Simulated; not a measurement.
# Geometry relaxation, with input and output: CH3Al

System: CH3Al.
Method: PBE/def2-SVP, RKS.

The geometry comes from this level: PBE0-D4/def2-TZVP.

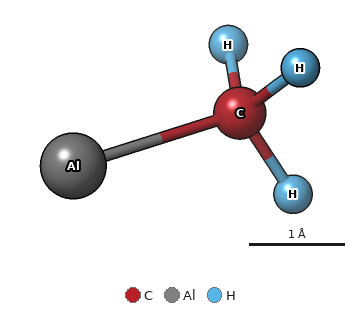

Figure 1. The input geometry (ball-and-stick view, seen at a tilt). Sticks mark near contacts.

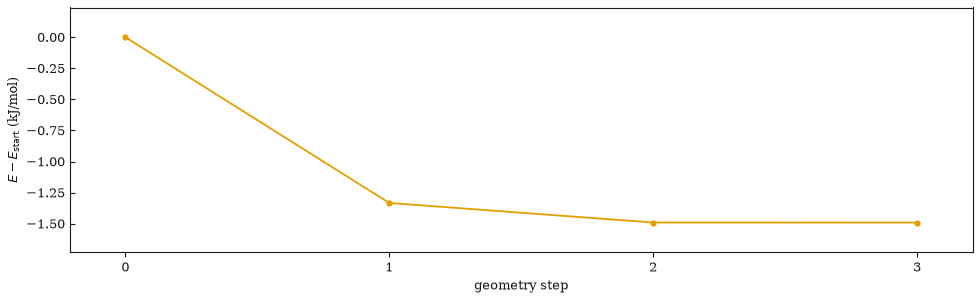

Figure 2. Progress of the relaxation, step by step (the first geometry is step 0 here and step 1 in the log).

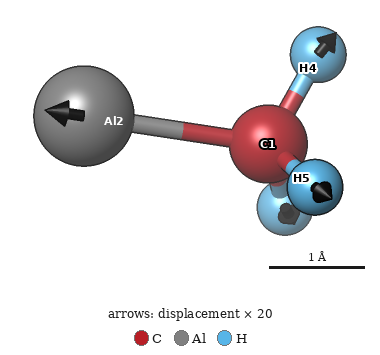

Figure 3. The starting structure with the displacements as black arrows, magnified 20 times (ball-and-stick view, seen at a tilt). The two geometries are laid on each other by the best rigid fit. Over 3 geometry steps the energy falls by 1.49 kJ/mol. Largest force component: 0.53 eV/Å at the start, 0.0013 eV/Å at the end. The largest move after the best rigid fit is that of Al2, 0.022 Å. By element the largest moves are Al 0.022 Å, H 0.016 Å, C 0.003 Å. Among the contacts that change: C1–Al2 1.988 → 2.007 Å, C1–H3 1.098 → 1.115 Å. (Atoms are counted from 1 in the order of the input.)

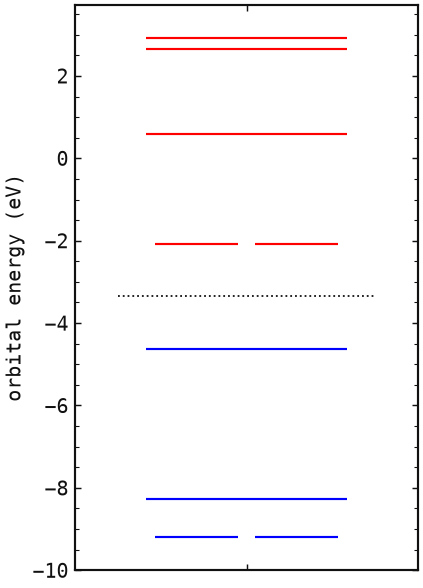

Figure 4. Orbital energies near the frontier; the dotted line parts filled from empty levels, and levels within 0.02 eV of each other stand side by side. Highest filled −4.62 eV, lowest empty −2.07 eV, 2.55 eV apart.

The input and output of the run follow.

### The input
```yaml
crystal:
  periodic: [false, false, false]
  atoms:
    - {symbol: C, position_ang: [-0.131220, -0.057510, 0.054000]}
    - {symbol: Al, position_ang: [1.572690, 0.689240, -0.647230]}
    - {symbol: H, position_ang: [-0.230740, -1.127460, -0.171770]}
    - {symbol: H, position_ang: [-0.205100, 0.049890, 1.144270]}
    - {symbol: H, position_ang: [-1.005630, 0.445840, -0.379270]}
basis:
  gaussian: {orbitals: def2-SVP}
hamiltonian: {xc: pbe}
relax: {f_tol: 0.002}
output: {orbitals: {seedname: orbitals}}
```

Command:
```bash
dft run input.yaml --threads 1 --pin off --max-ram 3480MiB --events-out events.jsonl --progress --plain --runs-dir runs
```

### Output
```
The last accepted step is kept in runs//last_step.txt (removed where the run ends without a failure and the disk answers)
Functional definition: PBE
  name "PBE"
  parameter kappa = 0.804
  parameter beta = 0.06672455060314922
  exchange = pbe_x(kappa = kappa, mu = beta*pi^2/3)
  correlation = pbe_c(beta = beta)
525 factors; their error is unknown
mean field evaluation 1: about -7664.9775 eV, gradient 5.8e1 eV
mean field evaluation 2: about -7627.9185 eV, gradient 9.5e1 eV
mean field evaluation 4: about -7673.4629 eV, gradient 4.2e0 eV
mean field evaluation 8: about -7673.5394 eV, gradient 1.1e-1 eV
mean field evaluation 16: about -7673.5395 eV, gradient 2.5e-5 eV
mean field -7673.53947284 eV, -281.9973743152 hartree, gradient 2.5e-5 eV, S^2 0.000000; 0 other end points of the search recorded, 0 dependent functions left out
the calculation of the forces begins
reference -7673.53950295 eV, -281.9973754217 hartree; 11, 11 occupied and 36, 36 virtual orbitals, 525 factors
relax step   1: F+E_penalty+E_count = -7673.53947284 eV  Δ(F+E_penalty+E_count) = +0.000e0 eV  max|allowed force component| = 5.333e-1 eV/Å  Δτ_max = 0.0000 Å  (25 SCF iters, accepted)
these checks for a lower state are left out or cut short: starts, cluster_reference, orbital_swaps, neighbouring_geometries, increment
525 factors; their error is unknown
mean field -7673.55329208 eV, -281.9978821628 hartree, gradient 1.3e-5 eV, S^2 0.000000; 0 other end points of the search recorded, 0 dependent functions left out
the calculation of the forces begins
reference -7673.55332223 eV, -281.9978832706 hartree; 11, 11 occupied and 36, 36 virtual orbitals, 525 factors
relax step   2: F+E_penalty+E_count = -7673.55329208 eV  Δ(F+E_penalty+E_count) = -1.382e-2 eV  max|allowed force component| = 1.519e-1 eV/Å  Δτ_max = 0.0117 Å  (26 SCF iters, accepted)
these checks for a lower state are left out or cut short: starts, cluster_reference, orbital_swaps, neighbouring_geometries, increment
525 factors; their error is unknown
mean field evaluation 32: about -7673.5549 eV, gradient 1.4e-5 eV
mean field -7673.55492092 eV, -281.9979420214 hartree, gradient 1.4e-5 eV, S^2 0.000000; 0 other end points of the search recorded, 0 dependent functions left out
the calculation of the forces begins
reference -7673.55495108 eV, -281.9979431298 hartree; 11, 11 occupied and 36, 36 virtual orbitals, 525 factors
relax step   3: F+E_penalty+E_count = -7673.55492092 eV  Δ(F+E_penalty+E_count) = -1.629e-3 eV  max|allowed force component| = 5.080e-3 eV/Å  Δτ_max = 0.0093 Å  (26 SCF iters, accepted)
these checks for a lower state are left out or cut short: starts, cluster_reference, orbital_swaps, neighbouring_geometries, increment
525 factors; their error is unknown
mean field -7673.55492458 eV, -281.9979421559 hartree, gradient 7.5e-5 eV, S^2 0.000000; 0 other end points of the search recorded, 0 dependent functions left out
the calculation of the forces begins
reference -7673.55495474 eV, -281.9979432643 hartree; 11, 11 occupied and 36, 36 virtual orbitals, 525 factors
relax step   4: F+E_penalty+E_count = -7673.55492458 eV  Δ(F+E_penalty+E_count) = -3.659e-6 eV  max|allowed force component| = 1.285e-3 eV/Å  Δτ_max = 0.0006 Å  (16 SCF iters, accepted)
525 factors; their error is unknown
mean field -7673.55492458 eV, -281.9979421559 hartree, gradient 7.5e-5 eV, S^2 0.000000; 1 other end points of the search recorded, 0 dependent functions left out
the calculation of the forces begins
reference -7673.55495474 eV, -281.9979432643 hartree; 11, 11 occupied and 36, 36 virtual orbitals, 525 factors
Total energy: -7673.55495474 eV, -281.9979432643 hartree
Atom 0 at    -0.128420    -0.056284     0.052847 Å, force     0.001285     0.000563    -0.000529 eV/Å
Atom 1 at     1.591238     0.697371    -0.654863 Å, force    -0.000407    -0.000178     0.000167 eV/Å
Atom 2 at    -0.234557    -1.142700    -0.173725 Å, force    -0.000351     0.000086     0.000207 eV/Å
Atom 3 at    -0.208577     0.050216     1.159706 Å, force    -0.000357    -0.000189    -0.000101 eV/Å
Atom 4 at    -1.019684     0.451397    -0.383965 Å, force    -0.000170    -0.000282     0.000255 eV/Å
Dipole moment:    -0.157397    -0.068981     0.064776 e Å
```

### Trajectory as extended XYZ (Å, eV, eV/Å), 4 frames, from step=1 to step=4
```
5
Properties=species:S:1:pos:R:3:forces:R:3 step=1 energy=-7673.53947
C    -0.1312   -0.0575    0.0540    0.3418   0.1499  -0.1406
Al    1.5727    0.6892   -0.6472    0.1924   0.0843  -0.0792
H    -0.2307   -1.1275   -0.1718   -0.0567  -0.5238  -0.1064
H    -0.2051    0.0499    1.1443   -0.0442   0.0486   0.5333
H    -1.0056    0.4458   -0.3793   -0.4333   0.2410  -0.2072
5
Properties=species:S:1:pos:R:3:forces:R:3 step=2 energy=-7673.55329
C    -0.1301   -0.0570    0.0535    0.0976   0.0428  -0.0402
Al    1.5827    0.6936   -0.6514    0.0827   0.0363  -0.0341
H    -0.2319   -1.1384   -0.1740   -0.0266  -0.1496  -0.0249
H    -0.2060    0.0509    1.1554   -0.0231   0.0087   0.1519
H    -1.0147    0.4509   -0.3836   -0.1307   0.0619  -0.0528
5
Properties=species:S:1:pos:R:3:forces:R:3 step=3 energy=-7673.55492
C    -0.1286   -0.0564    0.0529    0.0051   0.0022  -0.0021
Al    1.5907    0.6971   -0.6546    0.0037   0.0016  -0.0015
H    -0.2343   -1.1427   -0.1739   -0.0026  -0.0027   0.0006
H    -0.2083    0.0504    1.1597   -0.0025  -0.0009   0.0026
H    -1.0195    0.4516   -0.3841   -0.0037  -0.0003   0.0003
5
Properties=species:S:1:pos:R:3:forces:R:3 step=4 energy=-7673.55493
C    -0.1284   -0.0563    0.0528    0.0013   0.0006  -0.0005
Al    1.5912    0.6974   -0.6549   -0.0004  -0.0002   0.0002
H    -0.2346   -1.1427   -0.1737   -0.0004   0.0001   0.0002
H    -0.2086    0.0502    1.1597   -0.0004  -0.0002  -0.0001
H    -1.0197    0.4514   -0.3840   -0.0002  -0.0003   0.0003
```

### Key numbers

| quantity | value |
| --- | --- |
| outcome | converged |
| total energy | −281.997943 hartree |
| basis functions | 47 |
| largest force | 0.001 eV/Å |
| SCF solution under orbital rotations | stable |
| HOMO | −4.62 eV |
| LUMO | −2.07 eV |
| dipole moment | 0.88 D |
| hardware | 1 thread of Arm Neoverse V2, 128 GiB of memory available, shared host |
| wall time | 3.9 s |
| peak memory | 0.1 GiB |
